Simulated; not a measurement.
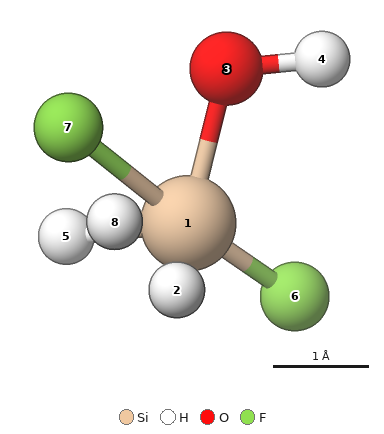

Figure 1. The structure as given in the input (ball-and-stick view, seen at a tilt; atoms are numbered from 1 in the order of the input). Bond lengths as drawn: F–Si 1.59 to 1.89 Å, H–O 1.01 Å, H–Si 1.46 Å and O–Si 1.68 Å.

Geometry relaxation, with input and output: SiH4OF2

- system: SiH4OF2
- method: RKS PBE0-D4/def2-SVP

The input holds or restrains some coordinates. It belongs to a series of runs on one base structure; here: pulled along the bonds that form and break, towards end B. Figures and captions count atoms from 1; the log counts them from 0 in places.

### The input
```yaml
crystal:
  periodic: [false, false, false]
  atoms:
    - { symbol: Si, position_ang: [0.0, 0.0, 0.0] }
    - { symbol: H, position_ang: [0.0, 0.0, 1.81] }
    - { symbol: O, position_ang: [1.5842, 0.0, -0.5594] }
    - { symbol: H, position_ang: [1.9006, -0.9521, -0.6761] }
    - { symbol: H, position_ang: [-0.6877, 1.1914, -0.4862] }
    - { symbol: F, position_ang: [-0.7489, -1.2974, -0.5295] }
    - { symbol: F, position_ang: [0.9912, 1.4948, 0.596] }
    - { symbol: H, position_ang: [0.538, 0.8114, 1.693] }
basis:
  gaussian: { orbitals: def2-SVP }
hamiltonian:
  xc: pbe0
  dispersion: d4
relax:
  f_tol: 0.15
  max_steps: 25
  restrain:
    - { distance: [0, 6], at: 1.59, k: 30.0 }
    - { distance: [7, 1], at: 0.66, k: 30.0 }
    - { distance: [0, 1], at: 2.66, k: 30.0 }
    - { distance: [7, 6], at: 2.12, k: 30.0 }
output:
  orbitals: {}
```

Command:
```bash
dft run input.yaml --threads 1 --pin off --max-ram 2048MiB --backend cpu --events-out ev --progress --plain --runs-dir out
```

### Log
```
The last accepted step is kept in [file] (removed where the run ends without a failure and the disk answers)
Engine: dft, aarch64-unknown-linux-gnu
Functional definition: PBE0
  parameter a = 0.25
  parameter kappa = 0.804
  parameter beta = 0.06672455060314922
  exchange = (1 - a)*pbe_x(kappa = kappa, mu = beta*pi^2/3) + a*exact_x
  correlation = pbe_c(beta = beta)
810 factors; integrals over basis functions are off by at most 3.7e-4 eV
mean field evaluation 1: about -15397.2801 eV, gradient 6.1e1 eV
mean field evaluation 2: about -15376.5827 eV, gradient 1.2e2 eV
mean field evaluation 4: about -15403.6193 eV, gradient 6.8e0 eV
mean field evaluation 8: about -15403.6901 eV, gradient 1.9e-2 eV
mean field -15403.69014176 eV, -566.0751717135 hartree, gradient 1.8e-5 eV, S^2 0.000000; 0 other end points of the search recorded, 0 dependent functions left out
the calculation of the forces begins
reference -15403.69016361 eV, -566.0751725164 hartree; 22, 22 occupied and 58, 58 virtual orbitals, 810 factors
relax step   1: F+E_penalty+E_count = -15403.79223135 eV  Δ(F+E_penalty+E_count) = +0.000e0 eV  max|allowed force component| = 5.982e0 eV/Å  E_restraint = 22.17520480 eV  max|allowed force component, restraints' pulls added| = 2.392e1 eV/Å  Δτ_max = 0.0000 Å  (25 SCF iters, accepted)
  distance Si 0 - F 6 = 1.8900 Å
  distance H 7 - H 1 = 0.9806 Å
  distance Si 0 - H 1 = 1.8100 Å
  distance H 7 - F 6 = 1.3696 Å
these checks for a lower state are left out or cut short: starts, cluster_reference, orbital_swaps, neighbouring_geometries, increment
810 factors; integrals over basis functions are off by at most 4.0e-4 eV
mean field evaluation 16: about -15403.1157 eV, gradient 1.5e1 eV
mean field -15404.10597513 eV, -566.0904533079 hartree, gradient 9.1e-6 eV, S^2 0.000000; 0 other end points of the search recorded, 0 dependent functions left out
[... from here on the field's lines of each further geometry are left out, up to the last ...]
relax step   2: F+E_penalty+E_count = -15404.20731927 eV  Δ(F+E_penalty+E_count) = -4.151e-1 eV  max|allowed force component| = 4.209e0 eV/Å  E_restraint = 9.15939078 eV  max|allowed force component, restraints' pulls added| = 1.437e1 eV/Å  Δτ_max = 0.1949 Å  (35 SCF iters, accepted)
relax step   3: F+E_penalty+E_count = -15404.90354027 eV  Δ(F+E_penalty+E_count) = -6.962e-1 eV  max|allowed force component| = 2.478e0 eV/Å  E_restraint = 1.70410307 eV  max|allowed force component, restraints' pulls added| = 7.476e0 eV/Å  Δτ_max = 0.1949 Å  (33 SCF iters, accepted)
relax step   4: F+E_penalty+E_count = -15406.18490228 eV  Δ(F+E_penalty+E_count) = -1.281e0 eV  max|allowed force component| = 2.068e0 eV/Å  E_restraint = 0.05087765 eV  max|allowed force component, restraints' pulls added| = 1.675e0 eV/Å  Δτ_max = 0.1947 Å  (33 SCF iters, accepted)
relax step   5: F+E_penalty+E_count = -15406.77621109 eV  Δ(F+E_penalty+E_count) = -5.913e-1 eV  max|allowed force component| = 1.621e0 eV/Å  E_restraint = 0.07317964 eV  max|allowed force component, restraints' pulls added| = 1.645e0 eV/Å  Δτ_max = 0.1947 Å  (28 SCF iters, accepted)
relax step   6: F+E_penalty+E_count = -15407.24601236 eV  Δ(F+E_penalty+E_count) = -4.698e-1 eV  max|allowed force component| = 1.368e0 eV/Å  E_restraint = 0.08321836 eV  max|allowed force component, restraints' pulls added| = 1.029e0 eV/Å  Δτ_max = 0.2000 Å  (27 SCF iters, accepted)
relax step   7: F+E_penalty+E_count = -15407.61965101 eV  Δ(F+E_penalty+E_count) = -3.736e-1 eV  max|allowed force component| = 8.054e-1 eV/Å  E_restraint = 0.09802461 eV  max|allowed force component, restraints' pulls added| = 1.334e0 eV/Å  Δτ_max = 0.1960 Å  (27 SCF iters, accepted)
relax step   8: F+E_penalty+E_count = -15407.78993079 eV  Δ(F+E_penalty+E_count) = -1.703e-1 eV  max|allowed force component| = 1.152e0 eV/Å  E_restraint = 0.07236576 eV  max|allowed force component, restraints' pulls added| = 7.211e-1 eV/Å  Δτ_max = 0.1991 Å  (26 SCF iters, accepted)
relax step   9: F+E_penalty+E_count = -15407.83747637 eV  Δ(F+E_penalty+E_count) = -4.755e-2 eV  max|allowed force component| = 1.639e0 eV/Å  E_restraint = 0.05021938 eV  max|allowed force component, restraints' pulls added| = 7.870e-1 eV/Å  Δτ_max = 0.1987 Å  (26 SCF iters, accepted)
relax step  10: F+E_penalty+E_count = -15407.88763314 eV  Δ(F+E_penalty+E_count) = -5.016e-2 eV  max|allowed force component| = 1.651e0 eV/Å  E_restraint = 0.05418544 eV  max|allowed force component, restraints' pulls added| = 1.172e-1 eV/Å  Δτ_max = 0.1926 Å  (25 SCF iters, accepted)
relax step  11: F+E_penalty+E_count = -15407.93895230 eV  Δ(F+E_penalty+E_count) = -5.132e-2 eV  max|allowed force component| = 1.442e0 eV/Å  E_restraint = 0.10288913 eV  max|allowed force component, restraints' pulls added| = 1.032e0 eV/Å  Δτ_max = 0.1951 Å  (25 SCF iters, accepted)
relax step  12: F+E_penalty+E_count = -15407.92548577 eV  Δ(F+E_penalty+E_count) = +1.347e-2 eV  max|allowed force component| = 1.770e0 eV/Å  E_restraint = 0.05220814 eV  max|allowed force component, restraints' pulls added| = 2.751e-1 eV/Å  Δτ_max = 0.1219 Å  (26 SCF iters, accepted)
relax step  13: F+E_penalty+E_count = -15407.93995834 eV  Δ(F+E_penalty+E_count) = -1.447e-2 eV  max|allowed force component| = 1.710e0 eV/Å  E_restraint = 0.05429237 eV  max|allowed force component, restraints' pulls added| = 2.172e-1 eV/Å  Δτ_max = 0.2000 Å  (26 SCF iters, accepted)
the calculation of the forces begins
reference -15407.83939946 eV, -566.2276541214 hartree; 22, 22 occupied and 58, 58 virtual orbitals, 810 factors
relax step  14: F+E_penalty+E_count = -15407.94124055 eV  Δ(F+E_penalty+E_count) = -1.282e-3 eV  max|allowed force component| = 1.782e0 eV/Å  E_restraint = 0.05193626 eV  max|allowed force component, restraints' pulls added| = 3.908e-2 eV/Å  Δτ_max = 0.0597 Å  (26 SCF iters, accepted)
```

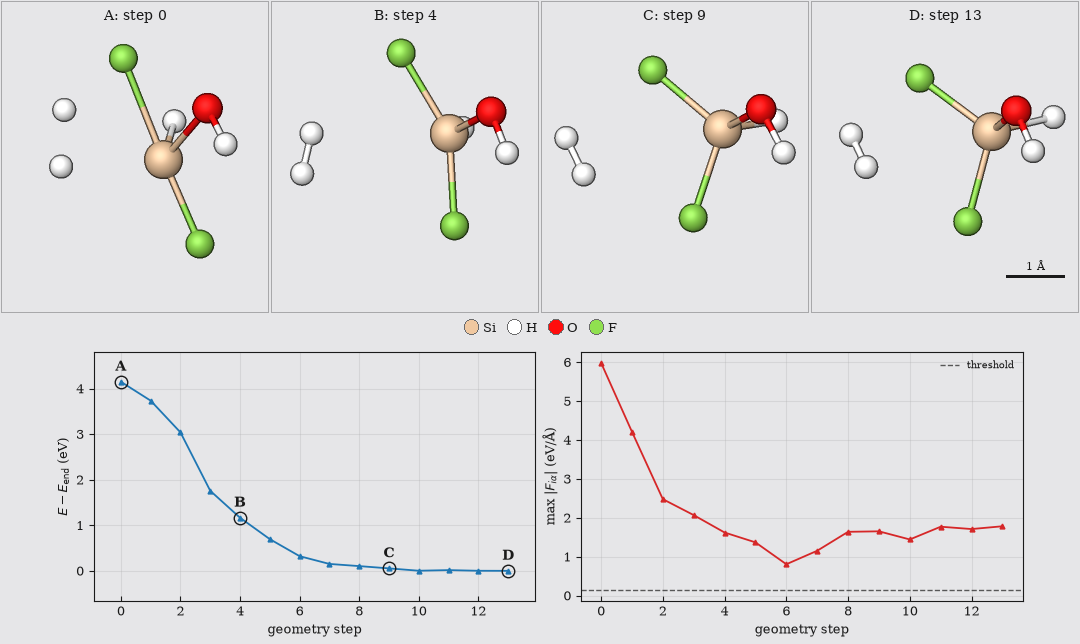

Figure 2. Frames of the restrained relaxation (ball-and-stick view, seen at a tilt) above the curves, on which the letters mark them (the first geometry is step 0 here and step 1 in the log).

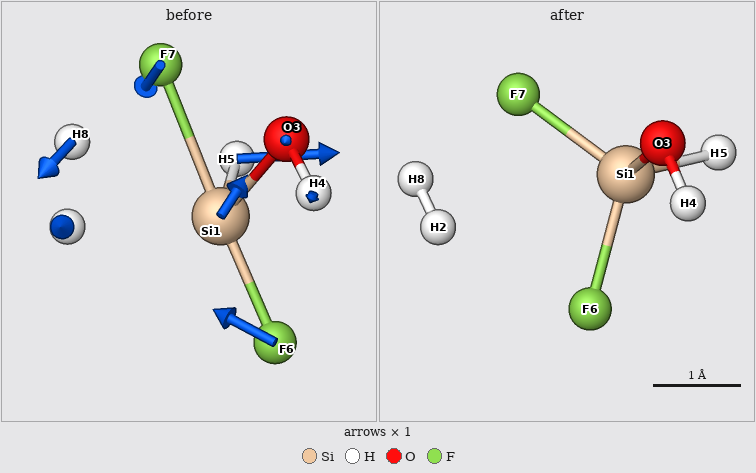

Figure 3. Before (left) and after (right) the restrained relaxation, at one scale (ball-and-stick view, seen at a tilt). The blue arrows give the displacements, at true length. The energy falls by 4.149 eV in 13 geometry steps. Largest force component: 6 eV/Å at the start, 1.8 eV/Å at the end. The largest move after the best rigid fit is that of H5, 1.20 Å. Largest moves by element: H 1.20 Å, F 0.92 Å, Si 0.63 Å, O 0.10 Å. Among the contacts that change: Si1–F7 1.890 → 1.600 Å, H2–H8 0.981 → 0.717 Å, O3–H4 1.010 → 0.961 Å, Si1–O3 1.680 → 1.633 Å. New bonds form: H2–H8 (0.98 → 0.72 Å). Among the angles that change: F6–Si1–F7 176.5° → 109.9°, O3–Si1–F7 67.1° → 108.4°, H5–Si1–F7 72.9° → 107.1°. (Atoms are counted from 1 in the order of the input.)

```
  distance Si 0 - F 6 = 1.5995 Å
  distance H 7 - H 1 = 0.7167 Å
  distance Si 0 - H 1 = 2.6690 Å
  distance H 7 - F 6 = 2.1288 Å
810 factors; integrals over basis functions are off by at most 3.6e-4 eV
mean field -15407.83937805 eV, -566.2276533347 hartree, gradient 6.0e-6 eV, S^2 0.000000; 1 other end points of the search recorded, 0 dependent functions left out
the calculation of the forces begins
reference -15407.83939946 eV, -566.2276541214 hartree; 22, 22 occupied and 58, 58 virtual orbitals, 810 factors
Total energy: -15407.94126196 eV, -566.2313974993 hartree
Atom 0 at     0.116272     0.490494    -0.391790 Å, force    -0.040201    -0.156317    -0.465561 eV/Å
Atom 1 at     0.649124    -0.391779     2.070196 Å, force     0.044554    -1.781546    -0.034504 eV/Å
Atom 2 at     1.602280    -0.172612    -0.522840 Å, force     0.007854    -0.017329    -0.037396 eV/Å
Atom 3 at     1.699366    -1.123915    -0.620909 Å, force    -0.023385     0.039083     0.030159 eV/Å
Atom 4 at    -0.393991     1.041166    -1.658809 Å, force     0.001620     0.003610    -0.007251 eV/Å
Atom 5 at    -0.941075    -0.610214     0.123872 Å, force    -0.001096     0.014806     0.008122 eV/Å
Atom 6 at     0.193088     1.701505     0.650372 Å, force    -0.061830     0.389743     0.012452 eV/Å
Atom 7 at     0.652338     0.313454     2.197708 Å, force     0.072485     1.507950     0.493979 eV/Å
Dipole moment:     0.102748    -0.303026    -0.263699 e Å
```

### Trajectory as extended XYZ (Å, eV, eV/Å), 14 frames, from step=1 to step=14
```
8
Properties=species:S:1:pos:R:3:forces:R:3 step=1 energy=-15403.79223
Si    0.0000    0.0000    0.0000    2.9695   3.8932  -0.5072
H     0.0000    0.0000    1.8100   -0.1990  -0.4243  -0.4299
O     1.5842    0.0000   -0.5594    0.4716  -5.9819  -1.1651
H     1.9006   -0.9521   -0.6761   -0.3157   1.6395  -0.5081
H    -0.6877    1.1914   -0.4862   -1.5636  -0.6036  -0.2470
F    -0.7489   -1.2974   -0.5295   -0.3566  -1.1034   0.5528
F     0.9912    1.4948    0.5960   -1.1563   2.2609   4.2348
H     0.5380    0.8114    1.6930    0.1502   0.3196  -1.9305
8
Properties=species:S:1:pos:R:3:forces:R:3 step=2 energy=-15404.20732
Si    0.0413    0.0739   -0.1389    3.4831   3.5031   0.0707
H     0.0240    0.0347    2.0003   -0.1305  -0.2675   0.0025
O     1.6195   -0.0404   -0.5913    0.3441  -4.2094  -1.1508
H     1.9033   -0.9630   -0.6848    0.2623  -0.0411  -0.6953
H    -0.7158    1.2030   -0.5037   -2.1385   0.2028  -0.7556
F    -0.7392   -1.2890   -0.5236    0.2465  -0.0451   0.9693
F     0.9819    1.5289    0.4978   -1.7571   1.2803   1.9804
H     0.4625    0.7000    1.7921   -0.3099  -0.4230  -0.4212
8
Properties=species:S:1:pos:R:3:forces:R:3 step=3 energy=-15404.90354
Si    0.1115    0.1742   -0.2723    1.6685   1.7006   0.5620
H     0.0259    0.0346    2.1523   -1.5751  -2.4115   0.9851
O     1.6559   -0.0895   -0.6235    0.9898  -2.2985  -1.2556
H     1.9107   -0.9904   -0.6982    0.5990  -1.5605  -0.7006
H    -0.7601    1.2218   -0.5273   -2.4782   0.5189  -1.1599
F    -0.7159   -1.2581   -0.4894    1.0144   1.2486   0.9270
F     0.9493    1.5644    0.3650   -1.5463   0.8083   1.4550
H     0.4002    0.5912    1.9412    1.3280   1.9941  -0.8129
8
Properties=species:S:1:pos:R:3:forces:R:3 step=4 energy=-15406.18490
Si    0.1916    0.2898   -0.3381    0.1051   0.7716  -0.5969
H    -0.0065   -0.0194    2.3019   -1.4404  -2.0682   0.8038
O     1.7279   -0.1674   -0.6934   -0.1473  -0.6600  -0.4619
H     1.9277   -1.0949   -0.7626    0.0032  -0.6861  -0.4047
H    -0.8884    1.2480   -0.6713   -0.5400  -0.7761  -0.8993
F    -0.6327   -1.1429   -0.3983    0.6739   0.7404   0.7593
F     0.8718    1.6125    0.3233    0.0001   0.7924   1.4827
H     0.3862    0.5224    2.0862    1.3454   1.8860  -0.6828
8
Properties=species:S:1:pos:R:3:forces:R:3 step=5 energy=-15406.77621
Si    0.2303    0.3620   -0.3096    0.8276   1.1112  -1.3501
H    -0.0307   -0.0667    2.3329   -1.0435  -1.6211   0.5656
O     1.7272   -0.1896   -0.7522   -0.1394  -0.1331  -0.2563
H     1.8736   -1.1360   -0.8503   -0.2834   0.0428  -0.2213
H    -0.9227    1.1656   -0.8373    0.3779  -0.3784  -0.4089
F    -0.5398   -1.0412   -0.2607   -0.4756  -0.8254   1.0300
F     0.8933    1.6527    0.4067   -0.2407   0.3106   1.0541
H     0.3463    0.5013    2.1182    0.9771   1.4933  -0.4132
8
Properties=species:S:1:pos:R:3:forces:R:3 step=6 energy=-15407.24601
Si    0.2607    0.3909   -0.3184    0.6333   0.5813  -1.3679
H    -0.0496   -0.1101    2.2997   -0.6897  -1.2881   0.2567
O     1.7188   -0.1820   -0.8390   -0.0868   0.0244  -0.3294
H     1.8270   -1.1336   -0.9497   -0.2382   0.1466  -0.1305
H    -0.8662    1.1268   -0.9816    0.5386  -0.2822  -0.2355
F    -0.4884   -1.0063   -0.0706   -0.4456  -0.4690   1.0287
F     0.8864    1.6366    0.4922   -0.3242   0.1438   0.7678
H     0.2886    0.5258    2.2152    0.6124   1.1433   0.0100
8
Properties=species:S:1:pos:R:3:forces:R:3 step=7 energy=-15407.61965
Si    0.2929    0.4132   -0.3434   -0.1208  -0.3491  -0.6177
H    -0.0628   -0.1409    2.2481   -0.4096  -0.8054   0.1866
O     1.7168   -0.1722   -0.9170   -0.1551   0.0894  -0.2670
H     1.7915   -1.1278   -1.0100   -0.1087   0.0676  -0.0828
H    -0.7930    1.0913   -1.1032    0.4492  -0.1924  -0.2310
F    -0.4737   -0.9571    0.1186    0.2265   0.5731   0.3947
F     0.8363    1.6260    0.5676   -0.2174  -0.0349   0.3279
H     0.2694    0.5155    2.2872    0.3359   0.6517   0.2892
8
Properties=species:S:1:pos:R:3:forces:R:3 step=8 energy=-15407.78993
Si    0.3183    0.4008   -0.3181   -0.2129  -0.0168  -1.1158
H    -0.0906   -0.1173    2.2741   -0.5870  -1.1522   0.1424
O     1.6980   -0.1465   -1.0067    0.0158  -0.0736   0.0339
H     1.7208   -1.0985   -1.1388    0.1004  -0.0657  -0.0801
H    -0.6643    1.0186   -1.2367    0.1030  -0.0427   0.0873
F    -0.4325   -0.9255    0.2445    0.1635   0.3675   0.2566
F     0.7942    1.5937    0.6423   -0.0816  -0.0087   0.2013
H     0.2336    0.5228    2.3872    0.4987   0.9921   0.4744
8
Properties=species:S:1:pos:R:3:forces:R:3 step=9 energy=-15407.83748
Si    0.2611    0.4364   -0.3793    0.7473  -0.6222   0.0353
H     0.0768   -0.1571    2.2212   -0.6650  -1.6389  -0.1435
O     1.7045   -0.1636   -0.8888   -0.2402   0.0421  -0.0381
H     1.6932   -1.1027   -1.1029    0.1064   0.0367   0.0013
H    -0.5732    0.9987   -1.4122   -0.3958   0.2697  -0.4056
F    -0.5319   -0.8164    0.2744   -0.1106   0.2402  -0.1076
F     0.6086    1.5901    0.6741   -0.0837   0.3045  -0.2262
H     0.3384    0.4627    2.4612    0.6416   1.3680   0.8843
8
Properties=species:S:1:pos:R:3:forces:R:3 step=10 energy=-15407.88763
Si    0.2307    0.4449   -0.3801   -0.0357  -0.0847  -0.4798
H     0.2489   -0.2420    2.2046   -0.4229  -1.6515  -0.0769
O     1.6933   -0.1725   -0.7787   -0.1050  -0.0143   0.0716
H     1.6956   -1.1074   -1.0047    0.1172  -0.0337  -0.0029
H    -0.5142    1.0052   -1.5167   -0.0538   0.0119  -0.0430
F    -0.6733   -0.7345    0.2522   -0.0226   0.0611  -0.0818
F     0.4618    1.6352    0.6608    0.0310   0.3547  -0.1091
H     0.4345    0.4191    2.4102    0.4918   1.3563   0.7219
8
Properties=species:S:1:pos:R:3:forces:R:3 step=11 energy=-15407.93895
Si    0.1790    0.4640   -0.3880    0.1274  -0.1585  -0.6091
H     0.3459   -0.2903    2.1848   -0.4940  -1.4422  -0.0349
O     1.6730   -0.1748   -0.6469   -0.3668   0.0842   0.0839
H     1.7093   -1.1063   -0.8886    0.0453   0.0524   0.0308
H    -0.4713    1.0071   -1.6036    0.0885  -0.0455   0.1291
F    -0.8031   -0.6825    0.1860    0.0457   0.0933   0.0076
F     0.3332    1.6716    0.6509   -0.0245   0.2661  -0.1252
H     0.6114    0.3594    2.3533    0.5783   1.1503   0.5177
8
Properties=species:S:1:pos:R:3:forces:R:3 step=12 energy=-15407.92549
Si    0.1557    0.4698   -0.3803    0.0315   0.0676  -0.8792
H     0.4538   -0.3382    2.1543   -0.4441  -1.7701   0.0505
O     1.6544   -0.1727   -0.5640   -0.2751   0.0035   0.0182
H     1.6979   -1.1099   -0.7804    0.0636   0.0466   0.0246
H    -0.4441    1.0245   -1.6256    0.1720  -0.1312   0.2066
F    -0.8645   -0.6534    0.1502   -0.0751  -0.1001   0.1098
F     0.2643    1.6868    0.6480   -0.0208   0.4066   0.0461
H     0.6599    0.3412    2.2456    0.5480   1.4772   0.4235
8
Properties=species:S:1:pos:R:3:forces:R:3 step=13 energy=-15407.93996
Si    0.1188    0.4891   -0.3842   -0.1036  -0.1998  -0.3289
H     0.6320   -0.3926    2.0815   -0.0001  -1.7098   0.0014
O     1.6060   -0.1674   -0.4926    0.1257  -0.2172  -0.0561
H     1.6909   -1.1089   -0.6780    0.0060   0.1306   0.0410
H    -0.3780    1.0109   -1.6607   -0.0789   0.0859  -0.1145
F    -0.9444   -0.6051    0.1366    0.0199   0.0413  -0.0127
F     0.1973    1.7062    0.6489   -0.0815   0.4230   0.0047
H     0.6548    0.3159    2.1963    0.1126   1.4460   0.4652
8
Properties=species:S:1:pos:R:3:forces:R:3 step=14 energy=-15407.94124
Si    0.1163    0.4905   -0.3918   -0.0402  -0.1563  -0.4656
H     0.6491   -0.3918    2.0702    0.0446  -1.7815  -0.0345
O     1.6023   -0.1726   -0.5228    0.0079  -0.0173  -0.0374
H     1.6994   -1.1239   -0.6209   -0.0234   0.0391   0.0302
H    -0.3940    1.0412   -1.6588    0.0016   0.0036  -0.0073
F    -0.9411   -0.6102    0.1239   -0.0011   0.0148   0.0081
F     0.1931    1.7015    0.6504   -0.0618   0.3897   0.0125
H     0.6523    0.3135    2.1977    0.0725   1.5079   0.4940
```

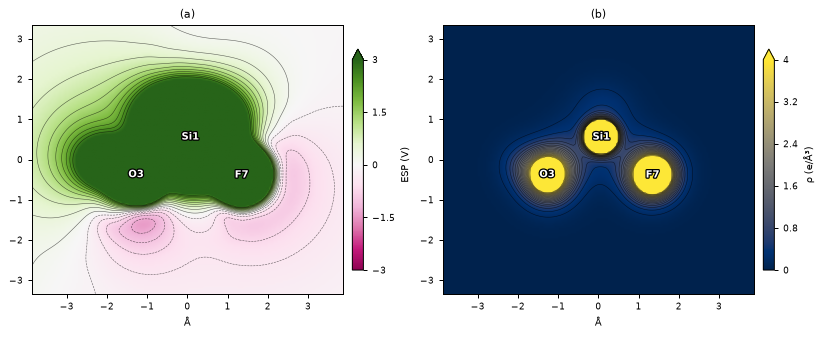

Figure 4. (a) electrostatic potential; (b) total electron density on the plane of atoms O3, Si1 and F7. Si–F (1.60 Å): ρ at the midpoint is about 1.1 e/Å³.

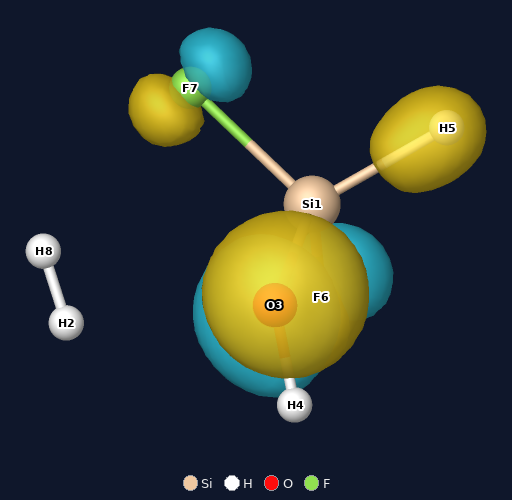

Figure 5. The HOMO−1 at ±0.2 Å⁻³ᐟ² (yellow and cyan are the two phases), seen at a tilt. Its energy is −10.55 eV.

### Results in brief

- outcome: converged under the restraints of the input
- total energy: −15407.9413 eV
- mean-field energy: −15407.8394 eV
- largest force (length of the vector) at the end, held atoms and coordinates included: 1.782 eV/Å
- hardware: 1 thread of Arm Neoverse V2, 24 GiB of memory available, shared host
- wall time: 34 s
- peak memory: 0.15 GiB
